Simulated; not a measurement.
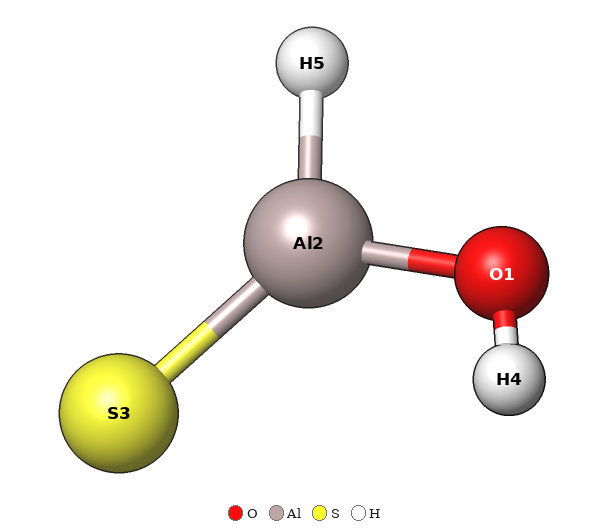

Numbered structure. The species has charge −1 and is a spin singlet. The computed structure is the end point of a PBE0-D4/def2-TZVPD optimisation. No frequency run is at hand to confirm it as a minimum.

Which atoms are bonded, and how long are the bonds?

| bond | length (Å) |
| --- | --- |
| O1–Al2 | 1.748 |
| O1–H4 | 0.960 |
| Al2–S3 | 2.087 |
| Al2–H5 | 1.611 |

Run time: the PBE0-D4/def2-TZVPD relaxation behind this (5 atoms in its input) took 54 s (wall time) on 2 threads of Arm Neoverse V1. The host was shared, so the time is rough. The program was a development build.
